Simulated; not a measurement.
**Run report: KPO4, single-point calculation**

- system: KPO4 (I4₁/a, 12 atoms in the cell)
- method: DFT PBE, scalar-relativistic, plane waves, PAW, spin-polarised

The structure was made by swapping elements on the sites of another compound; it need not be a known phase. It belongs to a series of runs on one base structure; here: scheelite type (I4_1/a, No. 88). Figures and captions count atoms from 1; the log counts them from 0 in places.

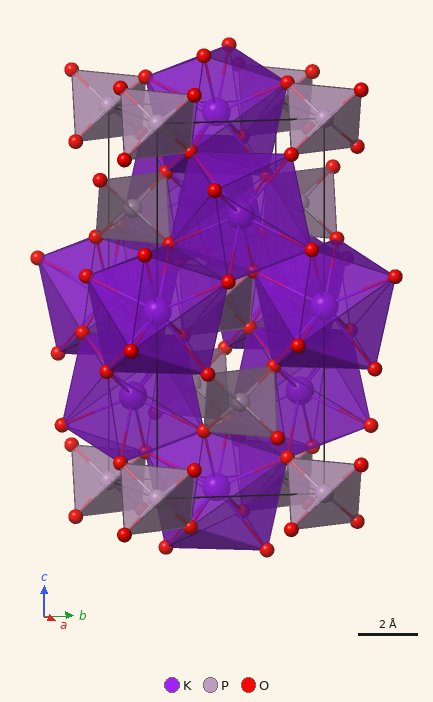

Fig. 1: The input geometry (polyhedral view of the cell 2 times as large as that of the calculation, set on its symmetry axes, seen slightly off an axis; polyhedra are completed across the faces of the cell). An atom can appear more than once, as a periodic image.

**Summary**

```json
{"quantity": "outcome", "value": "converged"}
{"quantity": "space group (tolerance 0.01 Å)", "value": "I4₁/a (88)"}
{"quantity": "electrons treated", "value": "76"}
{"quantity": "free energy", "value": "−9109.3643 eV"}
{"quantity": "Fermi energy", "value": "0.628 eV"}
{"quantity": "gap on the k-point mesh", "value": "none (metallic)"}
{"quantity": "net moment of the cell", "value": "4.00 μB"}
{"quantity": "integrated absolute moment", "value": "4.54 μB"}
{"quantity": "pressure", "value": "−19.64 GPa"}
{"quantity": "largest force (length of the vector)", "value": "5.196 eV/Å"}
{"quantity": "hardware", "value": "1 thread of Arm Neoverse V2, 24 GiB of memory available, shared host"}
{"quantity": "wall time", "value": "29 s"}
{"quantity": "peak memory", "value": "0.66 GiB"}
```

**Notes**

The cell is under a tension of 19.6 GPa at this level, so it is not at its equilibrium volume.

**Input file**
```yaml
crystal:
  lattice:
    - [-2.9607971169, 2.9607971169, 6.4230136314]
    - [2.9607971169, -2.9607971169, 6.4230136314]
    - [2.9607971169, 2.9607971169, -6.4230136314]
  atoms:
    - { symbol: K, position: [0.25, 0.75, 0.5] }
    - { symbol: K, position: [0.5, 0.5, 0.0] }
    - { symbol: P, position: [0.75, 0.25, 0.5] }
    - { symbol: P, position: [0.0, 0.0, 0.0] }
    - { symbol: O, position: [0.5942, 0.4863, 0.4093], spin: 1.0 }
    - { symbol: O, position: [0.2363, 0.327, 0.3921], spin: 1.0 }
    - { symbol: O, position: [0.077, 0.1849, 0.5907], spin: 1.0 }
    - { symbol: O, position: [0.9349, 0.8442, 0.6079], spin: 1.0 }
    - { symbol: O, position: [0.1558, 0.7637, 0.0907], spin: 1.0 }
    - { symbol: O, position: [0.5137, 0.923, 0.1079], spin: 1.0 }
    - { symbol: O, position: [0.673, 0.0651, 0.9093], spin: 1.0 }
    - { symbol: O, position: [0.8151, 0.4058, 0.8921], spin: 1.0 }
basis:
  ecutwfc: 420
kpoints:
  mp_grid: { grid: [4, 4, 4] }
hamiltonian:
  xc: pbe
scf:
  occupations: { method: gaussian, width: 0.1 }
  lower_state_search: "off"
output:
  forces: true
  stress: true
  eigenvalues: true
  populations: true
magnetization:
  spin_polarized: true
```

Launch command:
```bash
dft run input.yaml --threads 1 --pin off --max-ram 2560MiB --backend cpu --events-out ev --progress --plain --runs-dir out
```

**What the program printed**
```
Engine: dft, aarch64-unknown-linux-gnu
Pseudopotentials: kind: paw
Pseudopotential: K, paw, valence charge 9, recommended cutoff 420 eV (normal), K.paw
Pseudopotential: P, paw, valence charge 5, recommended cutoff 420 eV (normal), P.paw
Pseudopotential: O, paw, valence charge 6, recommended cutoff 420 eV (normal), O.paw
Functional definition: PBE
  parameter kappa = 0.804
  parameter beta = 0.06672455060314922
  exchange = pbe_x(kappa = kappa, mu = beta*pi^2/3)
  correlation = pbe_c(beta = beta)
Crystal: 12 atoms, lattice volume = 225.225 Å³
Basis set: ecut = 420 eV, 4357 PW (Γ), exchange–correlation on 108×108×108 points (8 copies of the dense FFT grid, shifted against one another)
Bands: 54, of which v1, the nominal top of the filled ones, is band 38 counted from 1 (37 counted from 0)
Symmetry: 8 space group operations
Space group: I41/a (ITA 88), of the structure as read, at distance tolerance 6.1e-5 Å
Magnetic group: BNS 88.81 (UNI 741), of the structure as read, at distance tolerance 6.1e-5 Å
k-points: 14 of 64
Non-local potential: K, projectors of the file, l = 0: 3, l = 1: 2, l = 2: 2
Non-local potential: P, projectors of the file, l = 0: 2, l = 1: 2, l = 2: 2
Non-local potential: O, projectors of the file, l = 0: 2, l = 1: 2, l = 2: 1
PAW form: soft (Blöchl's): semilocal exchange-correlation on the pseudo side does not see the compensation charge
PAW one-centre angular grid: K, 110 points (default); XC on 64 Gauss nodes
PAW one-centre angular grid: P, 110 points (default); XC on 64 Gauss nodes
PAW one-centre angular grid: O, 110 points (default); XC on 64 Gauss nodes
Initial density: superposition of atomic densities (chi_scale 0.1, normalization cell, long waves kept (reshape's long-wave potential 0.04 eV rms))
Starting moments: Σ|m| = 8 μB on 8 of 12 sites
Initial wavefunctions: pseudopotential atomic-orbital guess
Functional: x = pbe(κ = 0.804, μ = 0.2195149727645171), c = pbe(β = 0.06672455060314922)
SCF iter   1: F=—  HF=-9116.081516 eV  |F-HF|=—  |Δ(HF+E_count)|=         —  Δρ=4.64e-2 (↑4.64e-2 ↓4.01e-2)  dr2=2.00e1  dr2_m=1.41e0  M=4.000 μB ∫|m|=5.020 μB  β_m=0.30  ethr=3.10e-3  ⟨swp⟩=10.0  Hψ=7485  notcnv=0
preconditioner: auto → Kerker (q_TF=auto, 2.276 Å⁻¹)  [metal: Δε(μ)=0.011 eV  Ē_g=12.656 eV  σ=0.100 eV  W_gap=0.06  n_scr=36 (ndim 8)  ℏωp=21.0 eV  f_vac=0.035  D(μ)=11.14/eV (n_scr^D=102)]
spin=Collinear: Kerker preconditioning applied to the charge; magnetization (m = ρ↑ − ρ↓) channel mixes plain (no charge-response kernel on spin).
SCF iter   2: F=—  HF=-9113.650817 eV  |F-HF|=—  |Δ(HF+E_count)|=    2.43e0  Δρ=3.50e-2 (↑3.50e-2 ↓2.93e-2)  dr2=1.22e1  dr2_m=7.82e-1  M=4.000 μB ∫|m|=4.914 μB  β_m=0.30  ethr=3.10e-3  ⟨swp⟩=2.6  Hψ=2882  notcnv=0  defer=168
SCF iter   3: F=—  HF=-9109.756077 eV  |F-HF|=—  |Δ(HF+E_count)|=    3.89e0  Δρ=1.97e-2 (↑1.97e-2 ↓1.27e-2)  dr2=1.36e0  dr2_m=3.19e-1  M=4.000 μB ∫|m|=4.853 μB  β_m=0.30  ethr=3.10e-3  ⟨swp⟩=4.0  Hψ=3087  notcnv=0  defer=168
SCF iter   4: F=—  HF=-9109.507447 eV  |F-HF|=—  |Δ(HF+E_count)|=   2.49e-1  Δρ=1.20e-2 (↑9.97e-3 ↓1.20e-2)  dr2=7.41e-1  dr2_m=1.83e-1  M=4.000 μB ∫|m|=4.782 μB  β_m=0.30  ethr=1.80e-3  ⟨swp⟩=2.0  Hψ=1992  notcnv=0  defer=168
SCF iter   5: F=—  HF=-9109.324581 eV  |F-HF|=—  |Δ(HF+E_count)|=   1.83e-1  Δρ=1.02e-2 (↑6.23e-3 ↓1.02e-2)  dr2=2.28e-1  dr2_m=9.96e-2  M=4.000 μB ∫|m|=4.740 μB  β_m=0.30  ethr=9.76e-4  ⟨swp⟩=2.5  Hψ=2356  notcnv=0  defer=168
SCF iter   6: F=—  HF=-9109.307689 eV  |F-HF|=—  |Δ(HF+E_count)|=   1.69e-2  Δρ=7.05e-3 (↑4.89e-3 ↓7.05e-3)  dr2=3.76e-2  dr2_m=5.95e-2  M=4.000 μB ∫|m|=4.701 μB  β_m=0.30  ethr=3.00e-4  ⟨swp⟩=3.0  Hψ=2633  notcnv=0  defer=168
SCF iter   7: F=—  HF=-9109.330800 eV  |F-HF|=—  |Δ(HF+E_count)|=   2.31e-2  Δρ=4.25e-3 (↑4.25e-3 ↓4.06e-3)  dr2=9.92e-3  dr2_m=3.40e-2  M=4.000 μB ∫|m|=4.673 μB  β_m=0.30  ethr=4.94e-5  ⟨swp⟩=3.0  Hψ=2651  notcnv=0  defer=168
Mixer restart at iter 7: flushing history
spin-set hold released at iteration 7 (site moments contracting): the magnetisation degrees of freedom join the quasi-Newton model from the next iteration; the mixer history was flushed
SCF iter   8: F=—  HF=-9109.341178 eV  |F-HF|=—  |Δ(HF+E_count)|=   1.04e-2  Δρ=3.58e-3 (↑3.06e-3 ↓3.58e-3)  dr2=6.69e-3  dr2_m=2.15e-2  M=4.000 μB ∫|m|=4.651 μB  β_m=0.64  ethr=1.30e-5  ⟨swp⟩=1.2  Hψ=1494  notcnv=0  defer=168
SCF iter   9: F=—  HF=-9109.361657 eV  |F-HF|=—  |Δ(HF+E_count)|=   2.05e-2  Δρ=1.75e-3 (↑7.19e-4 ↓1.75e-3)  dr2=3.50e-3  dr2_m=2.21e-3  M=4.000 μB ∫|m|=4.570 μB  β_m=0.82  ethr=8.81e-6  ⟨swp⟩=2.1  Hψ=2404  notcnv=0  defer=168
SCF iter  10: F=—  HF=-9109.364080 eV  |F-HF|=—  |Δ(HF+E_count)|=   2.42e-3  Δρ=8.03e-4 (↑4.55e-4 ↓8.03e-4)  dr2=2.15e-3  dr2_m=3.38e-4  M=4.000 μB ∫|m|=4.542 μB  β_m=0.90  ethr=4.61e-6  ⟨swp⟩=2.0  Hψ=2488  notcnv=0  defer=168
SCF iter  11: F=—  HF=-9109.364057 eV  |F-HF|=—  |Δ(HF+E_count)|=   2.33e-5  Δρ=1.76e-4 (↑9.09e-5 ↓1.76e-4)  dr2=1.28e-4  dr2_m=2.03e-5  M=4.000 μB ∫|m|=4.535 μB  β_m=0.95  ethr=2.82e-6  ⟨swp⟩=2.2  Hψ=2265  notcnv=0  defer=168
SCF iter  12: F=—  HF=-9109.364077 eV  |F-HF|=—  |Δ(HF+E_count)|=   1.98e-5  Δρ=8.32e-5 (↑6.36e-5 ↓8.32e-5)  dr2=3.47e-5  dr2_m=4.32e-6  M=4.000 μB ∫|m|=4.538 μB  β_m=0.97  ethr=1.69e-7  ⟨swp⟩=2.6  Hψ=2403  notcnv=0  defer=168
SCF iter  13: F=—  HF=-9109.364260 eV  |F-HF|=—  |Δ(HF+E_count)|=   1.83e-4  Δρ=2.58e-5 (↑1.88e-5 ↓2.58e-5)  dr2=2.43e-6  dr2_m=5.35e-7  M=4.000 μB ∫|m|=4.539 μB  β_m=0.99  ethr=4.57e-8  ⟨swp⟩=2.6  Hψ=2530  notcnv=0  defer=168
SCF iter  14: F=—  HF=-9109.364261 eV  |F-HF|=—  |Δ(HF+E_count)|=   6.94e-7  Δρ=6.56e-6 (↑3.77e-6 ↓6.56e-6)  dr2=2.98e-7  dr2_m=2.23e-8  M=4.000 μB ∫|m|=4.539 μB  β_m=0.99  ethr=3.20e-9  ⟨swp⟩=2.6  Hψ=2545  notcnv=0  defer=168
SCF iter  15: F=-9109.364261 eV  HF=-9109.364261 eV  |F-HF|=2.22e-8  |Δ(HF+E_count)|=   1.01e-7  Δρ=1.47e-6 (↑1.47e-6 ↓1.47e-6)  dr2=3.72e-8  dr2_m=8.65e-10  M=4.000 μB ∫|m|=4.539 μB  ethr=1.32e-10  ⟨swp⟩=16.1  Hψ=8434  notcnv=0
SCF 1 converged in 15 iterations: F = -9109.364261 eV  dr2 = 3.72e-8
  greatest PAW one-centre occupation: 0.988 electrons in one spin orbital (limit 2), on the K atom at site 1 (counted from 0), in its partial waves of l = 0
```

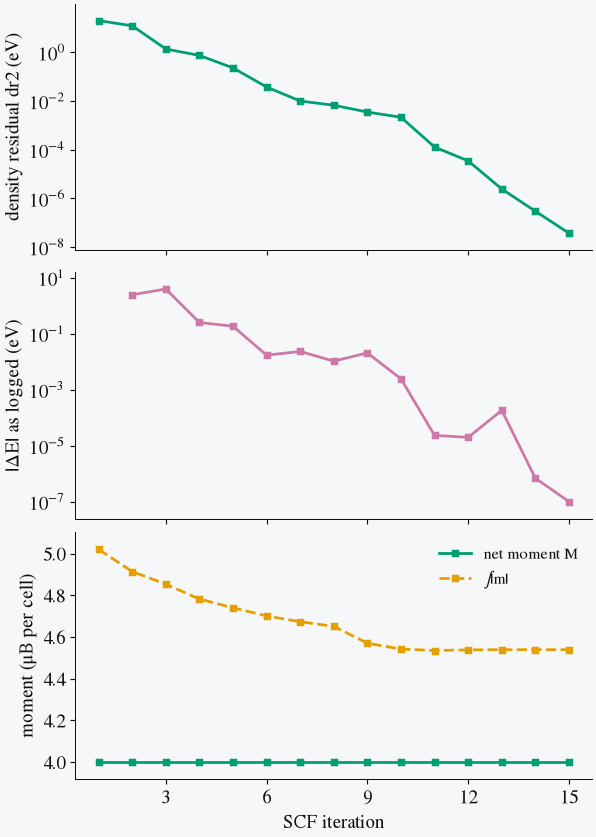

Fig. 2: Convergence of the self-consistent field: density residual dr2, size of the energy change and magnetic moment against the SCF iteration. The residual falls at every step. The net moment stays at 4.0 μB per cell.

```
SCF converged after 15 iterations
Magnetization: 4.0000 μB (40.0000 up, 36.0000 down)
Absolute magnetization: 4.5391 μB (∫|ρ↑−ρ↓|, with the PAW one-centre terms)
Spin contamination: 0.0352 ħ² per cell (⟨S²⟩ above its minimum at these occupations)
Per-site moments (μB) at R_I (Å): [(0.0010199368648578357, 1.1372865039158957), (0.0010199368648578073, 1.137286503915896), (-0.051596015083674916, 0.8300281369180424), (-0.05159601508367489, 0.8300281369180422), (0.46431893502329535, 0.8300281369180427), (0.46431893502329535, 0.8300281369180427), (0.4643189350232954, 0.8300281369180427), (0.46431893502329535, 0.8300281369180422), (0.4643189350232954, 0.8300281369180424), (0.4643189350232956, 0.8300281369180424), (0.4643189350232953, 0.8300281369180427), (0.4643189350232956, 0.8300281369180428)]
Free energy (F): -9109.364261 eV
Harris-Foulkes:  -9109.364261 eV  (|F-HF|=2.22e-8)
Internal energy: -9109.302387 eV  (E = F + TS)
E sigma→0 (E₀):  -9109.333324 eV
Entropy (-TS):   -0.061873 eV (-5.156 meV/atom)
Fermi energy:    0.628215 eV
--- Per-component energies (eV) ---
  E_band       = -543.331357
  E_kinetic    = 1974.171379
  E_local      = -4501.393168  (includes V_loc(G=0)·N_el)
  E_nonlocal   = 471.158646
  E_hartree    = 1513.234711
  E_xc         = -959.392431
  E_vxc        = -1171.588083  (∫ρ·V_xc dr)
  E_paw        = -3952.497349  (= ΣΔE_a)
  E_vpaw       = -342.166259  (= ΣTr[D̂ρ^β])
  E_aug_tail   = 0.017992  (compensation charges beyond the density's cutoff)
  E_ewald      = -3654.602167
  E_smearing   = -0.061873  (= −TS)
  E_closure    = -0.000000  (closes the sum)
  Σ components = -9109.364261   (vs F -9109.364261, Δ=0.00e0)
--- Forces (eV/Å), atoms counted from 1 ---
  atom   1  K      0.00000000     0.00000000     0.00000000
  atom   2  K      0.00000000     0.00000000     0.00000000
  atom   3  P     -0.00000000     0.00000000     0.00000000
  atom   4  P     -0.00000000     0.00000000     0.00000000
  atom   5  O     -2.24970639     3.77525718    -2.77215122
  atom   6  O     -3.77525718    -2.24970639    -2.77215122
  atom   7  O      2.24970639    -3.77525718    -2.77215122
  atom   8  O      3.77525718     2.24970639    -2.77215122
  atom   9  O      2.24970639    -3.77525718     2.77215122
  atom  10  O      3.77525718     2.24970639     2.77215122
  atom  11  O     -2.24970639     3.77525718     2.77215122
  atom  12  O     -3.77525718    -2.24970639     2.77215122
  max |Σ_I F_I| component: 4.44e-16 eV/Å
--- Stress (GPa, compression-positive) ---
      -20.991748      -0.000004       0.000000
        0.000004     -20.991748       0.000000
        0.000000       0.000000     -16.928842
  P = ⅓ Tr σ = -19.6374 GPa (-196.374 kbar)
--- Band table (eV; the first three rows and the last of 28) ---
  k-point 0 ↑: bands = ["-25.9903", "-25.9771", "-16.6526", "-16.2739", "-15.9533", "-15.9003", "-15.9003", "-15.8311", "-15.8311", "-15.7469", "-9.5276", "-9.5155", "-9.5155", "-9.5124", "-9.4568", "-9.4568", "-7.8669", "-7.6927", "-3.1210", "-3.1210", "-2.8784", "-2.8657", "-2.7387", "-2.7387", "-1.3757", "-1.3615", "-1.3120", "-1.3120", "-1.1885", "-0.9312", "-0.7917", "-0.7300", "-0.4186", "-0.4186", "-0.3516", "-0.3516", "-0.1690", "-0.1690", "-0.1434", "-0.1382", "1.5296", "2.1488", "4.8134", "5.1629", "5.2507", "5.2507", "5.5187", "5.5187", "8.2928", "9.9176", "9.9384", "10.0458", "11.4517", "11.4517"]
  k-point 1 ↑: bands = ["-25.9883", "-25.9789", "-16.6004", "-16.3360", "-15.9252", "-15.9026", "-15.8768", "-15.8651", "-15.8204", "-15.7702", "-9.5390", "-9.5251", "-9.5129", "-9.5007", "-9.4901", "-9.4646", "-7.8410", "-7.6395", "-3.1322", "-3.0467", "-2.9374", "-2.8278", "-2.7996", "-2.7760", "-1.4320", "-1.3621", "-1.2971", "-1.1836", "-0.9091", "-0.8631", "-0.7977", "-0.7159", "-0.6309", "-0.4623", "-0.4570", "-0.3179", "-0.3045", "-0.1935", "-0.1720", "-0.1444", "1.8545", "1.9635", "4.9277", "5.0531", "5.2049", "5.3085", "5.4212", "5.5606", "9.0402", "10.0961", "10.1455", "10.2829", "11.0706", "11.3130"]
  k-point 2 ↑: bands = ["-25.9835", "-25.9835", "-16.4621", "-16.4621", "-15.9132", "-15.9132", "-15.8798", "-15.8798", "-15.7992", "-15.7992", "-9.5527", "-9.5527", "-9.4897", "-9.4897", "-9.4807", "-9.4807", "-7.7153", "-7.7153", "-3.1105", "-3.1105", "-2.9686", "-2.9686", "-2.6980", "-2.6980", "-1.3843", "-1.3843", "-1.2271", "-1.2271", "-0.9802", "-0.9802", "-0.6113", "-0.6113", "-0.5715", "-0.5715", "-0.4597", "-0.4597", "-0.2375", "-0.2375", "-0.1501", "-0.1501", "1.9593", "1.9593", "5.0286", "5.0286", "5.3297", "5.3297", "5.3492", "5.3492", "10.2426", "10.2426", "10.5984", "10.5984", "10.8143", "10.8143"]
  k-point 13 ↓: bands = ["-25.9824", "-25.9824", "-15.8275", "-15.8275", "-15.1485", "-15.1485", "-14.9843", "-14.9843", "-14.9710", "-14.9710", "-9.5673", "-9.5673", "-9.5098", "-9.5098", "-9.4502", "-9.4502", "-7.6102", "-7.6102", "-2.9344", "-2.9344", "-2.5972", "-2.5972", "-2.3644", "-2.3644", "-0.5269", "-0.5269", "-0.2570", "-0.2570", "-0.2257", "-0.2257", "-0.0082", "-0.0082", "0.1088", "0.1088", "0.7391", "0.7391", "0.7424", "0.7424", "0.9259", "0.9259", "2.2916", "2.2916", "5.0635", "5.0635", "5.1694", "5.1694", "5.8955", "5.8955", "9.4953", "9.4953", "10.2060", "10.2060", "11.3957", "11.3957"]
--- Löwdin populations: 12 sites ---
  site symbol       q [e]    m [muB]
     0      K      8.2011    -0.0065
     1      K      8.2011    -0.0065
     2      P      3.5702    -0.1359
     3      P      3.5702    -0.1359
     4      O      6.4959     0.5426
     5      O      6.4959     0.5426
     6      O      6.4959     0.5426
     7      O      6.4959     0.5426
     8      O      6.4959     0.5426
     9      O      6.4959     0.5426
    10      O      6.4959     0.5426
    11      O      6.4959     0.5426
  spilling = 0.006446 (of n_electrons = 76.000000)
```

**File populations.tsv**
```
# site	symbol	l	j	q_up	q_dn
# orbitals = lowdin
# n_electrons = 76.000000
# spilling = 0.006446
0	K	0_3S	-	0.996797	0.996733
0	K	0_4S	-	0.106910	0.115781
0	K	1_3P	-	2.993608	2.991251
1	K	0_3S	-	0.996797	0.996733
1	K	0_4S	-	0.106910	0.115781
1	K	1_3P	-	2.993608	2.991251
2	P	0_3S	-	0.716291	0.733612
2	P	1_3P	-	1.000882	1.119412
3	P	0_3S	-	0.716291	0.733612
3	P	1_3P	-	1.000882	1.119412
4	O	0_2S	-	0.957014	0.955227
4	O	1_2P	-	2.562235	2.021465
5	O	0_2S	-	0.957014	0.955227
5	O	1_2P	-	2.562235	2.021465
6	O	0_2S	-	0.957014	0.955227
6	O	1_2P	-	2.562235	2.021465
7	O	0_2S	-	0.957014	0.955227
7	O	1_2P	-	2.562235	2.021465
8	O	0_2S	-	0.957014	0.955227
8	O	1_2P	-	2.562235	2.021465
9	O	0_2S	-	0.957014	0.955227
9	O	1_2P	-	2.562235	2.021465
10	O	0_2S	-	0.957014	0.955227
10	O	1_2P	-	2.562235	2.021465
11	O	0_2S	-	0.957014	0.955227
11	O	1_2P	-	2.562235	2.021465
```

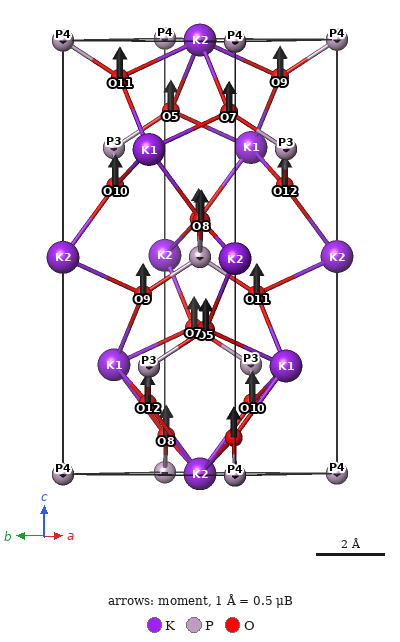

Fig. 3: Magnetic moments of the sites as black arrows (ball-and-stick view of the cell 2 times as large as that of the calculation, set on its symmetry axes, seen at an oblique angle; atoms are numbered from 1 in the order of the input); small moments hardly show. The run is collinear, so the axis drawn is arbitrary. Site moments: all 8 O atoms (0.46 μB); P3, P4 (−0.05 μB). They are counted near the atoms and needn't add up to the moment of the cell.

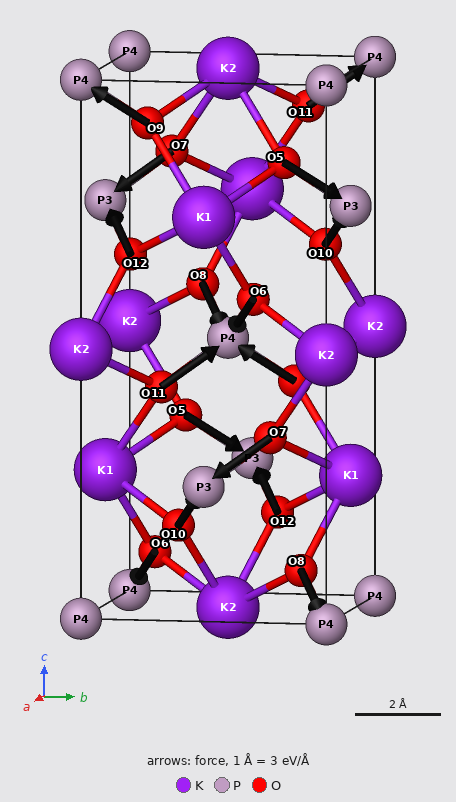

Fig. 4: Forces on the atoms as black arrows (ball-and-stick view of the cell 2 times as large as that of the calculation, set on its symmetry axes, seen slightly off an axis; atoms are numbered from 1 in the order of the input). The largest act on all 8 O atoms (5.20 eV/Å). The geometry is not a stationary point of this energy.
